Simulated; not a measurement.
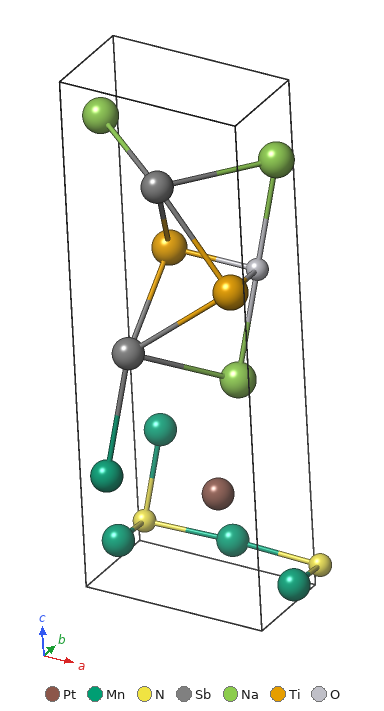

We look at a ball-and-stick model of the crystal slightly off an axis. The lines enclose the simulation cell; boundary atoms appear with their images.

```xyz
12
Lattice="4.2644 -0.0121 -0.3437 -0.0153 4.2554 -0.3403 -1.1258 -1.1268 12.6456" Properties=species:S:1:pos:R:3 pbc="T T T"
Pt    2.4895    1.7735    2.1048
Mn    0.3863    3.9454    2.5677
Mn    2.3445    3.7645    0.2421
Mn    0.2211    1.6453    0.6066
N     0.2079    3.7666    0.3520
Sb    0.6486   -0.0673    5.8842
Sb    0.9757    0.2581    9.9343
Na    3.1517    2.4314   10.2318
Na    2.7196    2.0016    4.8797
Ti    2.9442    0.0889    7.7367
Ti    0.8037    2.2227    7.7333
O     2.9363    2.2167    7.5675
```

Setup: DFT, PAW plane waves, PBE+U; a kinetic-energy cutoff of 420 eV, a 5×5×2 mesh of k-points, Fermi-Dirac smearing of 0.1 eV, U_eff = 4.72 eV on Mn d, U_eff = 3.54 eV on Ti d, collinear spins.

Which magnetic order comes out?

Answer. In the lowest state found: ferrimagnetic (within this cell). Site moments: 2 Ti −0.9 μB, 2 Mn +4.0 to +4.2 μB and 1 Mn −4.0 μB. The net spin moment of the whole cell is 2.3 μB.

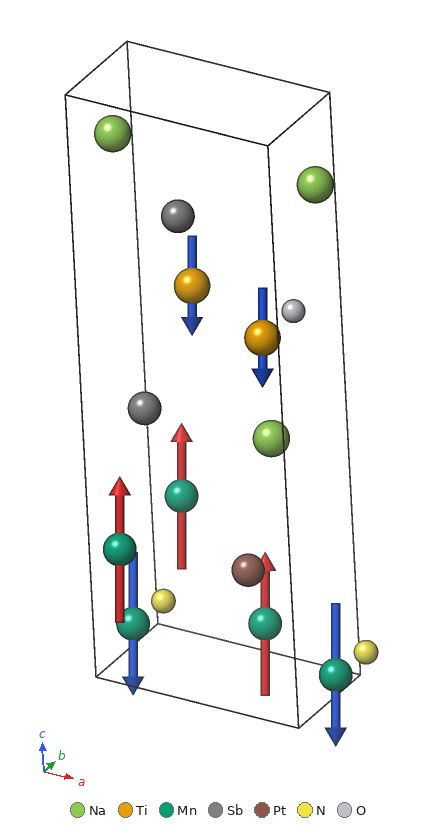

Arrows are the site magnetic moments above 0.25 μB (those induced on non-metal atoms are left out); longer means larger, and red and blue are up and down (without spin-orbit coupling the axis itself is arbitrary).

Provenance: a stack of two materials, with the atoms shaken. The picture shows the end point of a geometry optimisation with the program, DFT, PAW plane waves, PBE+U.

Timing: the run behind this (12 atoms in its input) took 31 min of wall time on 2 threads (processor not recorded). Command: `dft run input.yaml --threads 2 --pin off --max-ram 4096MiB --backend cpu --events-out ev --progress --plain --runs-dir out`. The program was a development build.
